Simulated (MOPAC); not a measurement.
# Frequency calculation of BSiH$_{4}$SClO (part 1 of 2)

BSiH$_{4}$SClO, SMILES [SiH3]OB(S)Cl, computed with PM6-D3H4X, closed shell, dispersion D3H4X (MOPAC 23.2.5).

The geometry was optimised with PM6-D3H4X.

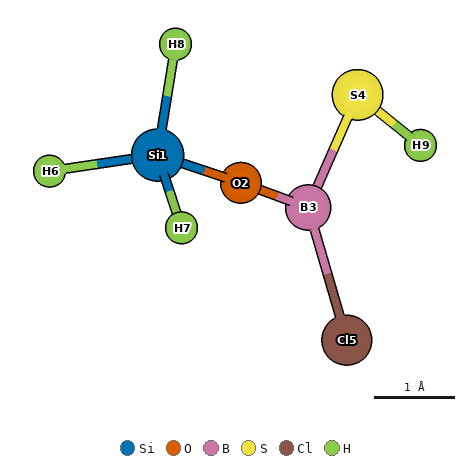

*The structure (ball-and-stick view, seen at a tilt; atoms are numbered from 1 in the order of the input).*

## Input (calc.mop)
```
FORCE THERMO(298,398,100) PM6-D3H4X AUX(PRECISION=6) THREADS=1
BClH4OSSi charge 0
[SiH3]OB(S)Cl
Si     1.185896 1     0.472789 1     1.316720 1
O      0.067450 1     0.247661 1     0.105012 1
B     -0.844260 1     0.093559 1    -0.873063 1
S     -1.032714 1    -1.598385 1    -1.458308 1
Cl    -1.804858 1     1.435546 1    -1.556442 1
H      2.419861 1     0.946730 1     0.681072 1
H      0.641078 1     1.468446 1     2.245429 1
H      1.385035 1    -0.819718 1     1.980383 1
H     -1.985480 1    -1.410066 1    -2.399451 1
```

Run on 1 thread of Intel Xeon (Granite Rapids), 64 GiB of memory available, shared host.

Command:
```bash
mopac calc.mop
```

## The program's output
```
MOPAC v23.2.5
PM6-D3H4X CALCULATION RESULTS

 *  PM6-D3H4   - CORRECT DISPERSION AND HYDROGEN BOND TERMS USING THE D3H4 METHOD
 *  FORCE      - FORCE CALCULATION SPECIFIED
 *  THREADS=1  - MULTI-THREADING NOT USED
 *  AUX        - OUTPUT AUXILIARY INFORMATION
 *  THERMO     - THERMODYNAMIC QUANTITIES TO BE CALCULATED
FORCE THERMO(298,398,100) PM6-D3H4X AUX(PRECISION=6) THREADS=1
 BClH4OSSi charge 0
 [SiH3]OB(S)Cl
   ATOM   CHEMICAL          X               Y               Z
  NUMBER   SYMBOL      (ANGSTROMS)     (ANGSTROMS)     (ANGSTROMS)

     1      Si          1.18589600  *   0.47278900  *   1.31672000  *
     2       O          0.06745000  *   0.24766100  *   0.10501200  *
     3       B         -0.84426000  *   0.09355900  *  -0.87306300  *
     4       S         -1.03271400  *  -1.59838500  *  -1.45830800  *
     5      Cl         -1.80485800  *   1.43554600  *  -1.55644200  *
     6       H          2.41986100  *   0.94673000  *   0.68107200  *
     7       H          0.64107800  *   1.46844600  *   2.24542900  *
     8       H          1.38503500  *  -0.81971800  *   1.98038300  *
     9       H         -1.98548000  *  -1.41006600  *  -2.39945100  *

          CARTESIAN COORDINATES

    NO.       ATOM           X           Y           Z

     1        Si          1.1859      0.4728      1.3167
     2         O          0.0674      0.2477      0.1050
     3         B         -0.8443      0.0936     -0.8731
     4         S         -1.0327     -1.5984     -1.4583
     5        Cl         -1.8049      1.4355     -1.5564
     6         H          2.4199      0.9467      0.6811
     7         H          0.6411      1.4684      2.2454
     8         H          1.3850     -0.8197      1.9804
     9         H         -1.9855     -1.4101     -2.3995

           Empirical Formula: H4 O Si B S Cl  =     9 atoms

      MOLECULAR POINT GROUP   :   C1

      RHF CALCULATION, NO. OF DOUBLY OCCUPIED LEVELS = 15

          HEAT OF FORMATION =    -144.371778 KCALS/MOLE

          CARTESIAN COORDINATE DERIVATIVES

   NUMBER  ATOM         X            Y            Z

     1      Si      0.000922     0.001367    -0.003205
     2       O      0.003082    -0.000473    -0.001455
     3       B     -0.000710     0.000660     0.001270
     4       S     -0.003269     0.000352    -0.001403
     5      Cl     -0.001913    -0.001427     0.003639
     6       H      0.001336     0.001975     0.000153
     7       H     -0.000122    -0.001543    -0.000760
     8       H     -0.002705    -0.001610     0.002952
     9       H      0.003379     0.000700    -0.001191

 DIPOLE           X         Y         Z       TOTAL
 POINT-CHG.    -1.206    -0.224    -0.021     1.227
 HYBRID         0.652    -0.135    -0.012     0.666
 SUM           -0.555    -0.359    -0.033     0.662

          GRADIENT NORM =   0.00999

          MOLECULAR WEIGHT =  126.44

          ROTATIONAL CONSTANTS IN CM(-1)

          A =    0.09828162   B =    0.04740689   C =    0.03234494

           PRINCIPAL MOMENTS OF INERTIA IN UNITS OF 10**(-40)*GRAM-CM**2

          A =      284.8219   B =      590.4785   C =      865.4447

          ORIENTATION OF MOLECULE IN FORCE CALCULATION

    NO.       ATOM         X         Y         Z

     1         Si      -2.5730   -0.0191    0.0006
     2          O      -0.9087   -0.0191    0.0006
     3          B       0.4369    0.0098    0.0006
     4          S       1.2186   -1.6081   -0.1101
     5         Cl       1.3985    1.5118    0.1009
     6          H      -3.0036    0.0866    1.3987
     7          H      -3.0177    1.1338   -0.7891
     8          H      -3.0152   -1.2798   -0.6043
     9          H       2.5186   -1.2361   -0.0870

    FIRST DERIVATIVES WILL BE USED IN THE CALCULATION OF SECOND DERIVATIVES

          ESTIMATED TIME TO COMPLETE CALCULATION =        0.42 SECONDS

    FOR POINT-GROUP C1   THERE ARE   1 UNIQUE SYMMETRY FUNCTIONS.

 STEP:   1 TIME =     0.01 SECS, INTEGRAL =      0.01 TIME LEFT: 172799.98
 STEP:   2 TIME =     0.01 SECS, INTEGRAL =      0.02 TIME LEFT: 172799.98
 STEP:   3 TIME =     0.01 SECS, INTEGRAL =      0.02 TIME LEFT: 172799.97
 STEP:   4 TIME =     0.01 SECS, INTEGRAL =      0.03 TIME LEFT: 172799.96
 STEP:   5 TIME =     0.01 SECS, INTEGRAL =      0.04 TIME LEFT: 172799.95
 STEP:   6 TIME =     0.01 SECS, INTEGRAL =      0.05 TIME LEFT: 172799.95
 STEP:   7 TIME =     0.01 SECS, INTEGRAL =      0.05 TIME LEFT: 172799.94
 STEP:   8 TIME =     0.01 SECS, INTEGRAL =      0.06 TIME LEFT: 172799.93
 STEP:   9 TIME =     0.01 SECS, INTEGRAL =      0.07 TIME LEFT: 172799.92
 STEP:  10 TIME =     0.01 SECS, INTEGRAL =      0.08 TIME LEFT: 172799.91
 STEP:  11 TIME =     0.01 SECS, INTEGRAL =      0.09 TIME LEFT: 172799.91
 STEP:  12 TIME =     0.01 SECS, INTEGRAL =      0.09 TIME LEFT: 172799.90
 STEP:  13 TIME =     0.01 SECS, INTEGRAL =      0.10 TIME LEFT: 172799.89
 STEP:  14 TIME =     0.01 SECS, INTEGRAL =      0.11 TIME LEFT: 172799.88
 STEP:  15 TIME =     0.01 SECS, INTEGRAL =      0.12 TIME LEFT: 172799.88
 STEP:  16 TIME =     0.01 SECS, INTEGRAL =      0.12 TIME LEFT: 172799.87
 STEP:  17 TIME =     0.01 SECS, INTEGRAL =      0.13 TIME LEFT: 172799.86
 STEP:  18 TIME =     0.00 SECS, INTEGRAL =      0.14 TIME LEFT: 172799.86
 STEP:  19 TIME =     0.00 SECS, INTEGRAL =      0.14 TIME LEFT: 172799.85
 STEP:  20 TIME =     0.01 SECS, INTEGRAL =      0.15 TIME LEFT: 172799.84
 STEP:  21 TIME =     0.01 SECS, INTEGRAL =      0.16 TIME LEFT: 172799.84
 STEP:  22 TIME =     0.00 SECS, INTEGRAL =      0.16 TIME LEFT: 172799.83
 STEP:  23 TIME =     0.01 SECS, INTEGRAL =      0.17 TIME LEFT: 172799.82
 STEP:  24 TIME =     0.01 SECS, INTEGRAL =      0.18 TIME LEFT: 172799.82
 STEP:  25 TIME =     0.01 SECS, INTEGRAL =      0.18 TIME LEFT: 172799.81
 STEP:  26 TIME =     0.01 SECS, INTEGRAL =      0.19 TIME LEFT: 172799.80
 STEP:  27 TIME =     0.01 SECS, INTEGRAL =      0.20 TIME LEFT: 172799.79

(To convert to Hartree/Bohr^2, multiply by (10^(-21) x N x a0^2)/(4.184 x 627.51) =  0.0642)

           FORCE MATRIX IN MILLIDYNES/ANGSTROM

                 Si  1       O  2       B  3       S  4      Cl  5       H  6
 ------------------------------------------------------------------------------
    Si    1   8.713011
     O    2   2.582778   9.053251
     B    3   1.602398   4.703012   8.886363
     S    4   0.130378   0.692524   2.754497   5.857306
    Cl    5   0.149303   1.555152   2.376456   0.387028   3.903819
     H    6   2.621324   0.191829   0.060845   0.012532   0.013013   2.650007
     H    7   2.626290   0.186821   0.057523   0.015100   0.007810   0.192337
     H    8   2.624643   0.179784   0.053809   0.006500   0.022128   0.193824
     H    9   0.020978   0.095558   0.261685   4.093038   0.020227   0.002690

                  H  7       H  8       H  9
 ------------------------------------------
     H    7   2.651141
     H    8   0.195902   2.650788
     H    9   0.003337   0.002914   4.143725

          HEAT OF FORMATION =    -144.371778 KCALS/MOLE

          ZERO POINT ENERGY      26.866 KCAL/MOL

           NORMAL COORDINATE ANALYSIS (Total motion = 1 Angstrom)

   Root No.       1         2         3         4         5         6         7         8

                 1 A       2 A       3 A       4 A       5 A       6 A       7 A       8 A

                  54.4      75.7     121.4     181.8     290.1     364.7     448.0     453.9

           1   -0.0001   -0.0045    0.0002    0.0872   -0.0000   -0.0192    0.1243   -0.0011
           2   -0.0001    0.0895    0.0037    0.0047   -0.0000    0.0115    0.0102    0.0009
           3    0.0007    0.0064   -0.0467    0.0003    0.0022    0.0006    0.0005   -0.0110
           4    0.0000   -0.0030    0.0002    0.0728    0.0000   -0.0109    0.0077    0.0000
           5   -0.0000   -0.0956   -0.0121   -0.0465   -0.0015    0.1819    0.0739    0.0040
           6   -0.0004   -0.0078    0.1708   -0.0037    0.0176    0.0125    0.0040   -0.0788
           7   -0.0000   -0.0039    0.0001    0.0771    0.0001    0.0045   -0.0061    0.0004
           8   -0.0000   -0.0568   -0.0053    0.0011   -0.0023   -0.0564   -0.0133   -0.0190
           9   -0.0002   -0.0044    0.0736   -0.0002    0.0338   -0.0035    0.0017    0.2826
          10    0.0001    0.0805    0.0003   -0.0809    0.0000    0.0644   -0.0279    0.0001
          11    0.0009   -0.0147    0.0015   -0.0798    0.0023   -0.0956    0.0677    0.0011
          12   -0.0134   -0.0007   -0.0249   -0.0052   -0.0344   -0.0067    0.0044   -0.0210
          13   -0.0001   -0.0681   -0.0006   -0.0588   -0.0001   -0.0386   -0.0864    0.0007
          14   -0.0008   -0.0107    0.0018    0.0945    0.0009    0.0182   -0.0988    0.0024
          15    0.0121   -0.0006   -0.0268    0.0065   -0.0131    0.0013   -0.0067   -0.0240
          16   -0.0014    0.0188   -0.1949    0.0949   -0.0173   -0.0563    0.1294    0.2093
          17    0.3207    0.1353    0.0093    0.0193    0.0005   -0.0628   -0.0288   -0.0018
          18   -0.0240    0.0102   -0.1075    0.0013   -0.0032   -0.0050    0.0012    0.0553
          19    0.0050    0.1161    0.1239    0.1233    0.0099   -0.2231    0.0276   -0.1342
          20   -0.1795    0.1395    0.0074    0.0190    0.0003   -0.0700   -0.0335   -0.0063
          21   -0.2643    0.0114   -0.1112    0.0015   -0.0029   -0.0029   -0.0013    0.0547
          22   -0.0037   -0.1469    0.0716    0.0437    0.0070    0.2130    0.2852   -0.0773
          23   -0.1380    0.1386    0.0082    0.0197    0.0004   -0.0687   -0.0399   -0.0034
          24    0.2906    0.0084   -0.1083    0.0018   -0.0040   -0.0045   -0.0049    0.0544
          25    0.0001    0.0588    0.0000   -0.0341    0.0016    0.0378   -0.0385   -0.0000
          26    0.0008    0.0617    0.0095   -0.2514   -0.0589    0.0014    0.1106    0.0079
          27   -0.0102    0.0043   -0.1364   -0.0170    0.8606    0.0000    0.0069   -0.1252

   Root No.       9        10        11        12        13        14        15        16

                 9 A      10 A      11 A      12 A      13 A      14 A      15 A      16 A

                 585.7     593.8     712.4     818.6     913.0     921.3     928.4     943.4

           1   -0.0071   -0.0007    0.0294   -0.0286    0.0031    0.0043    0.0022   -0.0466
           2    0.0310    0.0040    0.0000   -0.0009   -0.0197    0.0027    0.0176   -0.0009
           3    0.0039   -0.0315    0.0001   -0.0003   -0.0022   -0.0246    0.0019   -0.0017
           4    0.0057    0.0007   -0.0401    0.0886    0.0020   -0.0042    0.0054    0.0383
           5   -0.0563   -0.0071   -0.0155    0.0100   -0.0017   -0.0006   -0.0146    0.0024
           6   -0.0065    0.0508   -0.0012    0.0007    0.0002    0.0043   -0.0012    0.0002
           7    0.0042   -0.0001   -0.0558    0.0858    0.0006   -0.0022    0.0001    0.0185
           8   -0.0046    0.0017   -0.0350   -0.0283    0.0803   -0.0004    0.1747    0.0110
           9    0.0006   -0.0294   -0.0023   -0.0020    0.0053   -0.0020    0.0120    0.0006
          10   -0.0046   -0.0003   -0.0097   -0.0169    0.0055    0.0004    0.0118   -0.0025
          11    0.0060    0.0003   -0.0247    0.0090   -0.0167   -0.0001   -0.0348   -0.0001
          12    0.0002    0.0017   -0.0017    0.0006   -0.0011    0.0001   -0.0024    0.0000
          13    0.0069    0.0005    0.0194   -0.0130   -0.0057    0.0005   -0.0117   -0.0052
          14    0.0041    0.0001    0.0241   -0.0111   -0.0097    0.0005   -0.0209   -0.0055
          15    0.0003    0.0023    0.0016   -0.0007   -0.0006    0.0001   -0.0014   -0.0004
          16   -0.0996    0.4168    0.0695   -0.1474   -0.0420   -0.1125   -0.0176    0.2477
          17   -0.0523   -0.0012   -0.0024   -0.0122    0.3836   -0.0929   -0.2929    0.0181
          18   -0.0182    0.1001    0.0103   -0.0326   -0.0463   -0.0491    0.0185    0.0966
          19   -0.3350   -0.2798    0.0703   -0.1358   -0.0881    0.0402    0.0029    0.2601
          20   -0.0905   -0.0337    0.0069   -0.0269    0.1101    0.2213   -0.1007    0.1095
          21    0.0136    0.0733   -0.0083    0.0158    0.2338    0.2814   -0.1673   -0.0282
          22    0.4017   -0.1334    0.0713   -0.1626    0.0490    0.0100   -0.0633    0.2628
          23   -0.1016    0.0046   -0.0102    0.0311    0.0305   -0.1992   -0.0112   -0.1088
          24   -0.0257    0.0655   -0.0043    0.0228   -0.1302    0.3972    0.1041   -0.0219
          25   -0.0000   -0.0003   -0.1686   -0.0898   -0.0164    0.0018   -0.0311   -0.0154
          26   -0.0125   -0.0006    0.5646    0.2830    0.0615   -0.0057    0.1144    0.0454
          27   -0.0026    0.0149    0.0390    0.0195    0.0039    0.0008    0.0081    0.0033

   Root No.      17        18        19        20        21

                17 A      18 A      19 A      20 A      21 A

                1300.5    2135.1    2136.4    2137.1    2677.7

           1   -0.0045    0.0124    0.0008   -0.0004   -0.0001
           2    0.0001    0.0014   -0.0240    0.0058    0.0001
           3   -0.0000   -0.0002   -0.0056   -0.0250    0.0000
           4   -0.2532   -0.0026   -0.0002    0.0001    0.0003
           5   -0.0094   -0.0000   -0.0002    0.0000   -0.0002
           6   -0.0001   -0.0000   -0.0000   -0.0002   -0.0000
           7    0.3846   -0.0001    0.0000    0.0000   -0.0008
           8    0.0081   -0.0000   -0.0001    0.0000    0.0009
           9    0.0000    0.0000   -0.0000   -0.0000    0.0001
          10   -0.0048    0.0000   -0.0000    0.0000   -0.0290
          11    0.0047   -0.0000    0.0000    0.0000   -0.0081
          12    0.0003   -0.0000   -0.0000   -0.0000   -0.0005
          13   -0.0010    0.0001    0.0000   -0.0000   -0.0001
          14   -0.0055    0.0001    0.0000   -0.0000   -0.0000
          15   -0.0004    0.0000    0.0000    0.0000   -0.0000
          16    0.0802   -0.1010   -0.0499   -0.1411    0.0004
          17    0.0015    0.0238    0.0076    0.0358   -0.0004
          18    0.0162    0.3118    0.1600    0.4535   -0.0002
          19    0.0757   -0.0962   -0.1074    0.1164    0.0003
          20    0.0123    0.2374    0.2732   -0.3010   -0.0004
          21   -0.0099   -0.1625   -0.1913    0.2019    0.0000
          22    0.0759   -0.1108    0.1386    0.0356    0.0007
          23   -0.0141   -0.3012    0.3916    0.1026   -0.0001
          24   -0.0080   -0.1449    0.1891    0.0439    0.0001
          25   -0.0270    0.0004    0.0001   -0.0000    0.9330
          26    0.1047   -0.0001    0.0001   -0.0000    0.2505
          27    0.0071   -0.0000    0.0000   -0.0000    0.0154

           MASS-WEIGHTED COORDINATE ANALYSIS (NORMAL COORDINATES)

   Root No.       1         2         3         4         5         6         7         8

                 1 A       2 A       3 A       4 A       5 A       6 A       7 A       8 A

                  54.4      75.7     121.4     181.8     290.1     364.7     448.0     453.9

           1   -0.0006   -0.0253    0.0015    0.3984   -0.0001   -0.0935    0.5510   -0.0055
           2   -0.0010    0.5018    0.0225    0.0216   -0.0002    0.0557    0.0452    0.0046
           3    0.0066    0.0361   -0.2858    0.0016    0.0132    0.0031    0.0022   -0.0559
           4    0.0000   -0.0125    0.0008    0.2511    0.0001   -0.0398    0.0259    0.0000
           5   -0.0002   -0.4046   -0.0557   -0.1602   -0.0064    0.6672    0.2473    0.0154
           6   -0.0031   -0.0330    0.7894   -0.0127    0.0782    0.0457    0.0135   -0.3006
           7   -0.0002   -0.0135    0.0003    0.2185    0.0003    0.0135   -0.0167    0.0012
           8   -0.0001   -0.1976   -0.0203    0.0031   -0.0086   -0.1701   -0.0365   -0.0596
           9   -0.0013   -0.0153    0.2796   -0.0004    0.1232   -0.0106    0.0047    0.8866
          10    0.0014    0.4825    0.0021   -0.3948    0.0000    0.3344   -0.1321    0.0004
          11    0.0091   -0.0880    0.0100   -0.3892    0.0147   -0.4966    0.3205    0.0060
          12   -0.1338   -0.0044   -0.1632   -0.0256   -0.2163   -0.0347    0.0207   -0.1134
          13   -0.0007   -0.4288   -0.0042   -0.3017   -0.0004   -0.2110   -0.4301    0.0042
          14   -0.0087   -0.0671    0.0125    0.4850    0.0061    0.0994   -0.4921    0.0134
          15    0.1265   -0.0035   -0.1845    0.0335   -0.0864    0.0073   -0.0336   -0.1364
          16   -0.0024    0.0200   -0.2260    0.0821   -0.0193   -0.0518    0.1086    0.2005
          17    0.5669    0.1437    0.0107    0.0167    0.0006   -0.0578   -0.0242   -0.0018
          18   -0.0424    0.0108   -0.1246    0.0011   -0.0035   -0.0046    0.0010    0.0529
          19    0.0089    0.1234    0.1437    0.1067    0.0110   -0.2054    0.0232   -0.1285
          20   -0.3173    0.1482    0.0085    0.0164    0.0003   -0.0644   -0.0281   -0.0060
          21   -0.4671    0.0121   -0.1290    0.0013   -0.0032   -0.0027   -0.0011    0.0524
          22   -0.0065   -0.1561    0.0830    0.0378    0.0078    0.1961    0.2394   -0.0740
          23   -0.2440    0.1472    0.0095    0.0171    0.0005   -0.0632   -0.0335   -0.0032
          24    0.5136    0.0089   -0.1256    0.0015   -0.0044   -0.0042   -0.0042    0.0521
          25    0.0002    0.0625    0.0000   -0.0295    0.0018    0.0348   -0.0324   -0.0000
          26    0.0014    0.0656    0.0110   -0.2176   -0.0656    0.0013    0.0928    0.0076
          27   -0.0180    0.0046   -0.1582   -0.0147    0.9586    0.0000    0.0058   -0.1199

   Root No.       9        10        11        12        13        14        15        16

                 9 A      10 A      11 A      12 A      13 A      14 A      15 A      16 A

                 585.7     593.8     712.4     818.6     913.0     921.3     928.4     943.4
```

Timing: the MOPAC run behind this (9 atoms in its input) took 0.24 s on one thread of Intel Xeon 6975P-C (Granite Rapids). The machine was shared, so the time is rough.
